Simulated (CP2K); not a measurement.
# C2H6Zn (dimethylzinc) at PBE/DZVP-MOLOPT-SR-GTH (core potential)

Aim: the vertical ionisation energy of C2H6Zn (dimethylzinc) at PBE/DZVP-MOLOPT-SR-GTH (core potential), from 2 runs. 

The results are computed with CP2K 2026.2.

1 further run of the same task is left out (set aside as unsound or not needed).

## Step 1: Starting point

C2H6Zn: 9 atoms, total charge 0, spin state singlet. SMILES: `[CH3][Zn][CH3]`. The coordinates come from a PBE0-D4/def2-TZVP relaxation.

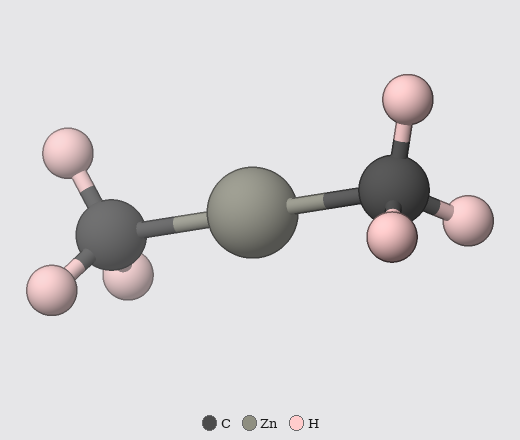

Viewed from a chosen angle; carbon dark grey, zinc grey, hydrogen pink.

## Step 2: A single-point energy at PBE/DZVP-MOLOPT-SR-GTH (core potential)

File job.inp:

```
&FORCE_EVAL
  METHOD QS
  &DFT
    BASIS_SET_FILE_NAME BASIS_MOLOPT
    POTENTIAL_FILE_NAME GTH_POTENTIALS
    &QS
      METHOD GPW
      EPS_DEFAULT 1.0E-10
    &END QS
    &MGRID
      CUTOFF 400
      REL_CUTOFF 50
      NGRIDS 4
    &END MGRID
    ! cluster boundary conditions
    &POISSON
      PERIODIC NONE
      POISSON_SOLVER MULTIPOLE
    &END POISSON
    ! self-consistent field
    &SCF
      SCF_GUESS ATOMIC
      EPS_SCF 1.0E-06
      MAX_SCF 40
      &OT
        MINIMIZER DIIS
        PRECONDITIONER FULL_ALL
      &END OT
      &OUTER_SCF
        EPS_SCF 1.0E-06
        MAX_SCF 8
      &END OUTER_SCF
    &END SCF
    ! exchange and correlation
    &XC
      &XC_FUNCTIONAL PBE
      &END XC_FUNCTIONAL
    &END XC
    ! extra output
    &PRINT
      &MOMENTS
        PERIODIC F
        REFERENCE COM
        MAX_MOMENT 1
      &END MOMENTS
      &MO_CUBES
        NLUMO 1
        NHOMO -1
        WRITE_CUBE F
      &END MO_CUBES
      &HIRSHFELD OFF
      &END HIRSHFELD
    &END PRINT
  &END DFT
  &SUBSYS
    ! vacuum box
    &CELL
      ABC 10.8 11.4 11
      PERIODIC NONE
    &END CELL
    &COORD
      SCALED T
      C    0.40522222   0.62062281   0.38932727
      Zn   0.49266667   0.50609649   0.48796364
      C    0.58006481   0.39155263   0.58661818
      H    0.32442593   0.58142105   0.34532727
      H    0.46509259   0.65593860   0.31801818
      H    0.37289815   0.69422807   0.44457273
      H    0.53500000   0.30577193   0.58229091
      H    0.67557407   0.38066667   0.55565455
      H    0.58283333   0.41846491   0.68198182
    &END COORD
    &KIND C
      BASIS_SET DZVP-MOLOPT-SR-GTH-q4
      POTENTIAL GTH-PBE-q4
    &END KIND
    &KIND Zn
      BASIS_SET DZVP-MOLOPT-SR-GTH-q12
      POTENTIAL GTH-PBE-q12
    &END KIND
    &KIND H
      BASIS_SET DZVP-MOLOPT-SR-GTH-q1
      POTENTIAL GTH-PBE-q1
    &END KIND
  &END SUBSYS
&END FORCE_EVAL
&GLOBAL
  PROJECT_NAME job
  RUN_TYPE ENERGY
  PRINT_LEVEL MEDIUM
&END GLOBAL
```

Started as:

```
$ OMP_NUM_THREADS=1 cp2k.psmp job.inp > job.out
```

Output:

```text
CP2K| version string:                                       CP2K version 2026.2
[...]
 GLOBAL| Method name                                                        CP2K
[...]
 GLOBAL| Run type                                                         ENERGY
[...]
 DFT| Spin restricted Kohn-Sham (RKS) calculation                            RKS
 DFT| Multiplicity                                                             1
[...]
 DFT| Charge                                                                   0
[...]
 FUNCTIONAL| PBE:
 QS| Method:                                                                 GPW
[...]
 QS| Density cutoff [a.u.]:                                                200.0
[...]
 QS| Relative density cutoff [a.u.]:                                        25.0
[...]
                             - Atoms:                                          9
[...]
                             - Spherical basis functions:                     81
[...]
 Number of electrons:                                                         26
[...]
     1 OT DIIS     0.15E+00    1.9     0.28563501       -72.5957482785 -7.26E+01
[...]
     7 OT DIIS     0.15E+00    2.0     0.00000083       -75.4356606902 -9.90E-10
  *** SCF run converged in     7 steps ***
[...]
  Overlap energy of the core charge distribution:               0.00000176852745
  Self energy of the core charge distribution:               -114.78315375466531
  Core Hamiltonian energy:                                     36.69121713386901
  Hartree energy:                                              17.24680692213339
  Exchange-correlation energy:                                -14.59053276003169
  Total energy:                                               -75.43566069016714
[...]
                     Mulliken Population Analysis
 #  Atom  Element  Kind  Atomic population                           Net charge
       1     C        1          4.367315                             -0.367315
       2     Zn       2         11.652975                              0.347025
       3     C        1          4.367429                             -0.367429
       4     H        3          0.935379                              0.064621
       5     H        3          0.935401                              0.064599
       6     H        3          0.935437                              0.064563
       7     H        3          0.935377                              0.064623
       8     H        3          0.935368                              0.064632
       9     H        3          0.935318                              0.064682
 # Total charge                             26.000000                 -0.000000
[...]
  Dipole moment [Debye]
    X=  0.1165360E-02 Y= -0.6294096E-03 Z= -0.2941722E-03  Total=      0.0013567
[...]
 HOMO - LUMO gap [eV] :    5.757842
 ENERGY| Total FORCE_EVAL ( QS ) energy [hartree]            -75.435660690167140
[...]
```

It took 97 s on 1 thread of Arm Neoverse V1, shared host; peak memory 1 GiB.

## Step 3: The doublet cation

File calc.inp:

```
&GLOBAL
  PROJECT calc
  RUN_TYPE ENERGY
  PRINT_LEVEL MEDIUM
&END GLOBAL

&FORCE_EVAL
  METHOD Quickstep
  &DFT
    BASIS_SET_FILE_NAME BASIS_MOLOPT
    POTENTIAL_FILE_NAME GTH_POTENTIALS
    CHARGE 1
    MULTIPLICITY 2
    UNRESTRICTED_KOHN_SHAM T
    &QS
      METHOD GPW
      EPS_DEFAULT 1.0E-10
    &END QS
    ! plane-wave cutoff in Ry
    &MGRID
      CUTOFF 400
      REL_CUTOFF 50
      NGRIDS 4
    &END MGRID
    ! cluster boundary conditions
    &POISSON
      PERIODIC NONE
      POISSON_SOLVER MULTIPOLE
    &END POISSON
    &SCF
      SCF_GUESS ATOMIC
      EPS_SCF 1.0E-05
      MAX_SCF 40
      &OT
        MINIMIZER DIIS
        PRECONDITIONER FULL_ALL
      &END OT
      &OUTER_SCF
        EPS_SCF 1.0E-05
        MAX_SCF 2
      &END OUTER_SCF
    &END SCF
    &XC
      &XC_FUNCTIONAL PBE
      &END XC_FUNCTIONAL
    &END XC
    &PRINT
      &MOMENTS
        PERIODIC F
        REFERENCE COM
        MAX_MOMENT 1
      &END MOMENTS
      &MO_CUBES
        NLUMO 2
        NHOMO -1
        WRITE_CUBE F
      &END MO_CUBES
      &HIRSHFELD OFF
      &END HIRSHFELD
    &END PRINT
  &END DFT
  &SUBSYS
    &CELL
      ABC 10.8 11.4 11
      PERIODIC NONE
    &END CELL
    &COORD
      C     -0.934300     1.300600    -1.087000
      Zn     0.010100    -0.005000    -0.002000
      C      0.954000    -1.310800     1.083200
      H     -1.806900     0.853700    -1.571000
      H     -0.287700     1.703200    -1.871400
      H     -1.283400     2.139700    -0.479300
      H      0.467300    -2.288700     1.035600
      H      1.985500    -1.434900     0.742600
      H      0.983900    -1.004000     2.132200
    &END COORD
    &TOPOLOGY
      &CENTER_COORDINATES
      &END CENTER_COORDINATES
    &END TOPOLOGY
    &KIND C
      BASIS_SET DZVP-MOLOPT-SR-GTH-q4
      POTENTIAL GTH-PBE-q4
    &END KIND
    &KIND Zn
      BASIS_SET DZVP-MOLOPT-SR-GTH-q12
      POTENTIAL GTH-PBE-q12
    &END KIND
    &KIND H
      BASIS_SET DZVP-MOLOPT-SR-GTH-q1
      POTENTIAL GTH-PBE-q1
    &END KIND
  &END SUBSYS
&END FORCE_EVAL
```

Started as:

```
$ OMP_NUM_THREADS=1 cp2k.psmp -i calc.inp -o calc.out
```

Output, cut to the lines that bear on the results:

```text
CP2K| version string:                                       CP2K version 2026.2
[...]
 GLOBAL| Method name                                                        CP2K
[...]
 GLOBAL| Run type                                                         ENERGY
[...]
 DFT| Spin unrestricted (spin-polarized) Kohn-Sham calculation               UKS
 DFT| Multiplicity                                                             2
[...]
 DFT| Charge                                                                   1
[...]
 FUNCTIONAL| PBE:
 QS| Method:                                                                 GPW
[...]
 QS| Density cutoff [a.u.]:                                                200.0
[...]
 QS| Relative density cutoff [a.u.]:                                        25.0
[...]
                             - Atoms:                                          9
[...]
                             - Spherical basis functions:                     81
[...]
 Number of electrons:                                                         13
[...]
     1 OT DIIS     0.15E+00    3.1     0.15913880       -71.5359283783 -7.15E+01
[...]
    28 OT DIIS     0.15E+00    3.4     0.00000854       -75.1001717021 -9.83E-08
  *** SCF run converged in    28 steps ***
[...]
  Overlap energy of the core charge distribution:               0.00000176852693
  Self energy of the core charge distribution:               -114.78315375466531
  Core Hamiltonian energy:                                     36.47921479427693
  Hartree energy:                                              17.50608161957159
  Exchange-correlation energy:                                -14.30231612979591
  Total energy:                                               -75.10017170208577
[...]
                     Mulliken Population Analysis
 #  Atom  Element  Kind  Atomic population (alpha,beta) Net charge  Spin moment
       1     C        1         2.309837     1.876684    -0.186521     0.433153
       2     Zn       2         5.706220     5.601140     0.692640     0.105080
       3     C        1         2.309493     1.877357    -0.186850     0.432136
       4     H        3         0.445725     0.440802     0.113473     0.004923
[...]
  Dipole moment [Debye]
    X= -0.1649114E-02 Y=  0.1896093E-02 Z= -0.2165842E-02  Total=      0.0033175
[...]
 HOMO - LUMO gap [eV] :    1.744419
 ENERGY| Total FORCE_EVAL ( QS ) energy [hartree]            -75.100171702085774
[...]
```

Wall time 1.7 min (1 thread of Arm Neoverse V1, shared host); peak memory 1.3 GiB.

## Step 4: Results

Level: PBE/DZVP-MOLOPT-SR-GTH (core potential).

| quantity | value |
| --- | --- |
| singlet C2H6Zn: total energy | -75.43566 Eh |
| singlet C2H6Zn: dipole moment | 0.00 D |
| singlet C2H6Zn: HOMO energy | -5.97 eV |
| singlet C2H6Zn: LUMO energy | -0.21 eV |
| singlet C2H6Zn: HOMO–LUMO gap | 5.76 eV |
| doublet cation: total energy | -75.10017 Eh |
| doublet cation: HOMO energy (highest over α and β) | -13.66 eV |
| doublet cation: LUMO energy (lowest over α and β) | -12.25 eV |
| doublet cation: ⟨S²⟩ | 0.758 |
| vertical ionisation energy (to the doublet cation) | 9.129 eV |

Removing an electron at fixed nuclei costs 9.13 eV (881 kJ/mol). −ε(HOMO) before ionisation, 5.97 eV, is 3.16 eV below this ionisation energy.
